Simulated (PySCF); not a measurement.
System: C5H8FGeN (SMILES [H]/N=C1\CCC=[C]1[GeH2][F]).

```xyz
16

N     0.3598    1.8899    0.7361
C    -0.2194    0.8519    0.3122
C    -1.6698    0.5583    0.0040
C    -1.6783   -0.9157   -0.4302
C    -0.2402   -1.3304   -0.3688
C     0.5607   -0.3467    0.0445
Ge    2.4865   -0.1803    0.2638
F     3.0596    0.3548   -1.3055
H    -0.2381    2.6978    0.8981
H    -2.0240    1.2191   -0.7890
H    -2.2883    0.7346    0.8857
H    -2.2822   -1.5383    0.2346
H    -2.0724   -1.0465   -1.4405
H     0.0675   -2.3286   -0.6358
H     2.9633    0.8887    1.1841
H     3.2077   -1.4998    0.3954
```

Geometry: GFN2-xTB.

The calculation used CAM-B3LYP/def2-SVPD, SCF density, gas phase in PySCF.

**What will maps of the electron density and electron localisation function show?**

C–N (1.26 Å): ρ is about 2.9 e/Å³ halfway; the ELF peaks at about 0.90 between the atoms; a multiple bond.
C–C (1.33 Å): ρ is about 2.3 e/Å³ halfway; the ELF peaks at about 0.95 between the atoms (a short, multiple covalent bond).
C–Ge (1.95 Å): ρ is about 0.91 e/Å³ halfway; the ELF peaks at about 0.95 in the valence shell of C, 0.7 Å from its nucleus, and is about 0.70 at the midpoint.
N–H (1.02 Å): ρ at the midpoint is about 2.8 e/Å³; the ELF climbs to about 1 towards the hydrogen, as it does in any bond to H: an ordinary covalent bond to hydrogen.

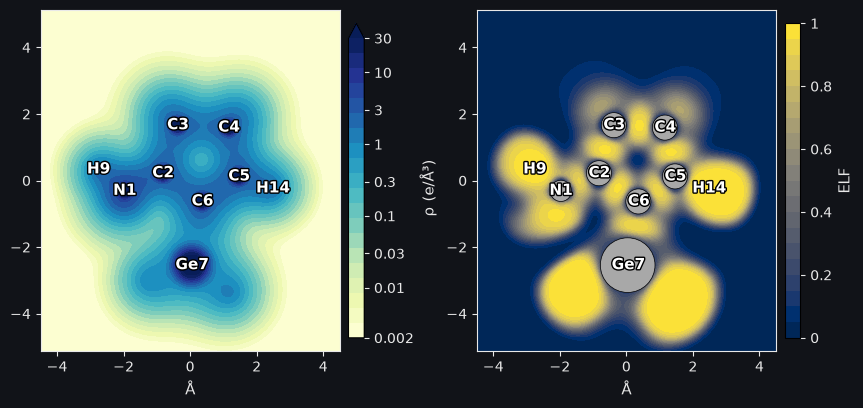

Computed electron density and electron localisation function on the plane of atoms C2, N1 and H9, in this order. Grey discs cover the atomic cores in the ELF map. 

The TDDFT CAM-B3LYP/def2-SVPD run behind this (16 atoms in its input) took 2.7 min on one thread of Arm Neoverse N1, with a peak memory of 1.2 GiB. The host was shared with other jobs, which can slow a run.
